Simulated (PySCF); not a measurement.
# Geometry relaxation, with input and output: CH6O4Si

System: CH6O4Si.
Method: PBE0-D3(BJ)/def2-SVPD geometry optimisation, gas phase (PySCF 2.14.0).

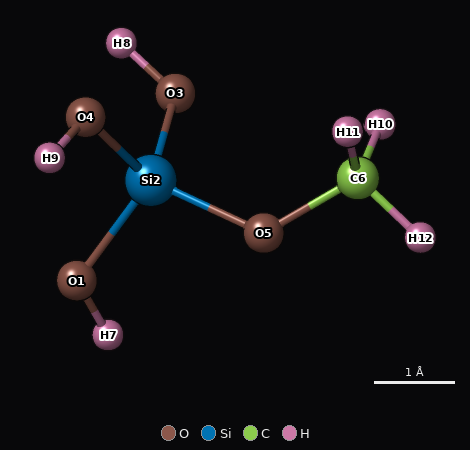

Figure 1. The starting structure (ball-and-stick view, seen at a tilt; atoms are numbered from 1 in the order of the input). Bond lengths as drawn: C–H 1.09 Å, C–O 1.40 Å, H–O 0.95 Å and O–Si 1.62 to 1.63 Å.

**Input**
```
{"job": {"xc": "PBE0", "basis": "def2-SVPD", "d3": "d3bj", "grid": 2, "kind": "geom"}, "charge": 0, "multiplicity": 1}
O      1.527001    -0.944642    -1.341571
Si     0.727102    -0.311121    -0.076922
O      0.364336    -1.359766     1.110065
O      1.706681     0.805878     0.585345
O     -0.669833     0.236792    -0.693396
C     -1.767631     0.726474     0.027478
H      1.044105    -1.483980    -1.960866
H      1.049144    -1.619075     1.720166
H      2.194270     1.383754     0.005408
H     -2.090839    -0.001349     0.773090
H     -1.510460     1.658853     0.534991
H     -2.573876     0.908181    -0.683787
```

The first line tells a small driver script what to run in PySCF; the rest is the geometry in Å.

Command:
```bash
OMP_NUM_THREADS=1 python <driver script> task.json out
```

**The program's output**
```
step   0  E = -631.49047834  max force = 0.014126
step   1  E = -631.49265288  max force = 0.001357
step   2  E = -631.49267890  max force = 0.000906
step   3  E = -631.49269093  max force = 0.000322
optimisation converged
```

**Trajectory as extended XYZ (Å, eV, eV/Å), 4 frames, from step=0 to step=3**
```
12
Properties=species:S:1:pos:R:3:forces:R:3 step=0 energy=-17183.73117
O     1.5270   -0.9446   -1.3416    0.7264  -0.2268  -0.4940
Si    0.7271   -0.3111   -0.0769   -0.0181  -0.0143  -0.1779
O     0.3643   -1.3598    1.1101   -0.4975  -0.4642   0.4690
O     1.7067    0.8059    0.5854    0.3262   0.4468   0.5535
O    -0.6698    0.2368   -0.6934   -0.4737   0.1838  -0.3169
C    -1.7676    0.7265    0.0275    0.2019  -0.0971  -0.1196
H     1.0441   -1.4840   -1.9609   -0.1683  -0.1659  -0.2238
H     1.0491   -1.6191    1.7202    0.2036  -0.0669   0.1972
H     2.1943    1.3838    0.0054    0.1799   0.1964  -0.1962
H    -2.0908   -0.0014    0.7731   -0.2019  -0.1886   0.2403
H    -1.5105    1.6588    0.5350   -0.0194   0.3092   0.1424
H    -2.5739    0.9082   -0.6838   -0.2592   0.0875  -0.0740
12
Properties=species:S:1:pos:R:3:forces:R:3 step=1 energy=-17183.79035
O     1.5394   -0.9611   -1.3655   -0.0331   0.0051   0.0023
Si    0.7108   -0.3086   -0.0958   -0.0442   0.0467   0.0459
O     0.3162   -1.3548    1.1183    0.0172  -0.0062   0.0111
O     1.6978    0.8331    0.5767    0.0101  -0.0042  -0.0183
O    -0.7155    0.2533   -0.6911    0.0698  -0.0392  -0.0578
C    -1.7908    0.7309    0.0797   -0.0629   0.0287   0.0361
H     1.0350   -1.4752   -2.0000    0.0037   0.0071   0.0005
H     1.0050   -1.5963    1.7410   -0.0074   0.0099  -0.0126
H     2.2101    1.3823   -0.0211   -0.0086  -0.0256   0.0062
H    -2.1033   -0.0061    0.8365    0.0242   0.0053  -0.0176
H    -1.5304    1.6721    0.5916    0.0071  -0.0212  -0.0123
H    -2.6365    0.9248   -0.5949    0.0242  -0.0061   0.0164
12
Properties=species:S:1:pos:R:3:forces:R:3 step=2 energy=-17183.79105
O     1.5331   -0.9616   -1.3638   -0.0011  -0.0087  -0.0061
Si    0.7085   -0.3064   -0.0934   -0.0059   0.0095   0.0177
O     0.3131   -1.3505    1.1220   -0.0012   0.0032   0.0030
O     1.7012    0.8317    0.5757   -0.0044  -0.0051   0.0047
O    -0.7143    0.2549   -0.6945    0.0270  -0.0111  -0.0466
C    -1.7895    0.7308    0.0783   -0.0281   0.0055   0.0367
H     1.0265   -1.4725   -1.9989   -0.0008   0.0063  -0.0009
H     1.0027   -1.5913    1.7437    0.0025   0.0055   0.0011
H     2.2171    1.3737   -0.0248    0.0056  -0.0080  -0.0075
H    -2.0973   -0.0096    0.8328   -0.0002   0.0036   0.0007
H    -1.5273    1.6696    0.5921    0.0008   0.0003  -0.0024
H    -2.6360    0.9254   -0.5938    0.0058  -0.0010  -0.0004
12
Properties=species:S:1:pos:R:3:forces:R:3 step=3 energy=-17183.79138
O     1.5275   -0.9659   -1.3631    0.0129  -0.0116  -0.0008
Si    0.7068   -0.3054   -0.0929    0.0118  -0.0160  -0.0039
O     0.3083   -1.3436    1.1262   -0.0079   0.0006   0.0015
O     1.7066    0.8279    0.5726   -0.0045   0.0056   0.0084
O    -0.7133    0.2575   -0.6978   -0.0166   0.0124  -0.0072
C    -1.7883    0.7317    0.0788    0.0011  -0.0066   0.0097
H     1.0178   -1.4716   -1.9996   -0.0057   0.0033  -0.0040
H     0.9981   -1.5826    1.7484    0.0042   0.0033   0.0064
H     2.2285    1.3605   -0.0311    0.0103  -0.0003  -0.0086
H    -2.0946   -0.0109    0.8314   -0.0019   0.0002   0.0036
H    -1.5248    1.6688    0.5946    0.0018   0.0068   0.0002
H    -2.6349    0.9280   -0.5920   -0.0056   0.0024  -0.0055
```

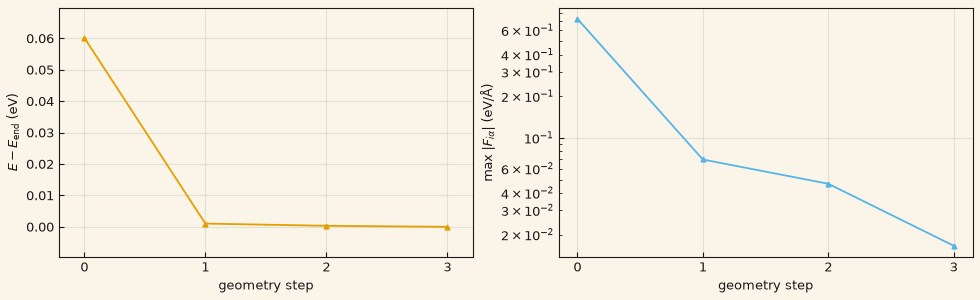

Figure 2. Progress of the relaxation, step by step (steps are counted from 0).

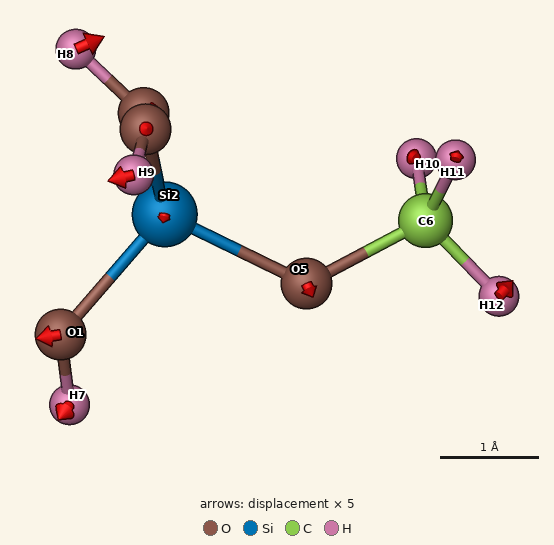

Figure 3. The starting structure with the displacements as red arrows, magnified 5 times (ball-and-stick view, seen at a tilt). The two geometries are laid on each other by the best rigid fit. H8 moves most after the best rigid fit: 0.066 Å. By element the largest moves are H 0.066 Å, O 0.054 Å, Si 0.020 Å, C 0.014 Å. Among the contacts that change: O1–Si2 1.625 → 1.650 Å, Si2–O4 1.627 → 1.651 Å, Si2–O5 1.622 → 1.643 Å, C6–H10 1.091 → 1.101 Å. The energy falls by 0.060 eV in 3 geometry steps. Largest force component: 0.73 eV/Å at the start, 0.017 eV/Å at the end. (Atoms are counted from 1 in the order of the input.)

**Key numbers**

- outcome: converged
- total energy: −631.492691 hartree
- dipole moment: 0.26 D
- point group: C1
- hardware: 1 CPU thread, shared host
- wall time: 93 s
- peak memory: 0.72 GiB

Hardware: one thread of Arm Neoverse N1. The machine was shared with other jobs.
